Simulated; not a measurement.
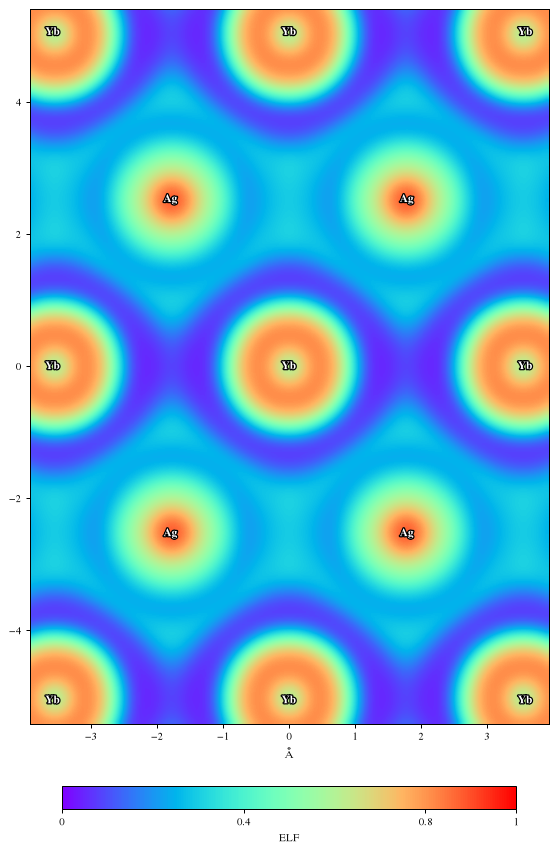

Figure. YbAg. Electron localisation function on the (101) plane of the conventional cell.

Space group Pm-3m; a generated structure, not necessarily the stable one; built by placing these elements on a known structure type; computed without spin polarisation; no Hubbard U on the f states and no spin–orbit coupling.

Theory: DFT PBEsol, scalar-relativistic, plane waves, PAW.

Core electrons are frozen (PAW), and the valence fields are smoothed inside the atomic spheres.

The calculation's input:

```
crystal:
  lattice:
    - [3.576938828, 0.0, 0.0]
    - [0.0, 3.576938828, 0.0]
    - [0.0, 0.0, 3.576938828]
  atoms:
    - { symbol: Yb, position: [0.0, 0.0, 0.0] }
    - { symbol: Ag, position: [0.5, 0.5, 0.5] }
basis:
  ecutwfc: 420
kpoints:
  mp_grid: { grid: [12, 12, 12] }
hamiltonian:
  xc: pbesol
scf:
  occupations: { method: gaussian, width: 0.15 }
output:
  forces: true
  stress: true
  eigenvalues: true
  write_density: true
  write_potential: true
  elf: true
  volumetric_format: npy
```

Command:

```sh
dft run input.yaml --threads 2 --pin off --max-ram 5120MiB --backend cpu --events-out ev --progress --plain --runs-dir out
```

Below, planes, directions and counts refer to the conventional cell (a = 3.58 Å, b = 3.58 Å, c = 3.58 Å, α = 90.00°, β = 90.00°, γ = 90.00°).

Question: Read the bonding off the picture.

Answer: The plane passes through Yb and Ag nuclei. Yb–Ag (3.10 Å): the ELF is about 0.15 at the midpoint (no shared electron pair shows on this line). The features right at Yb and Ag lie inside the PAW spheres, where the map follows smoothed inner orbitals and isn't to be read closely.

Run time: the PBEsol single point behind this (2 atoms in its input) needed 3.7 s (wall time) on 2 threads of Arm Neoverse V1, with a peak memory of 0.39 GiB. The host was shared, and the program was a development build.
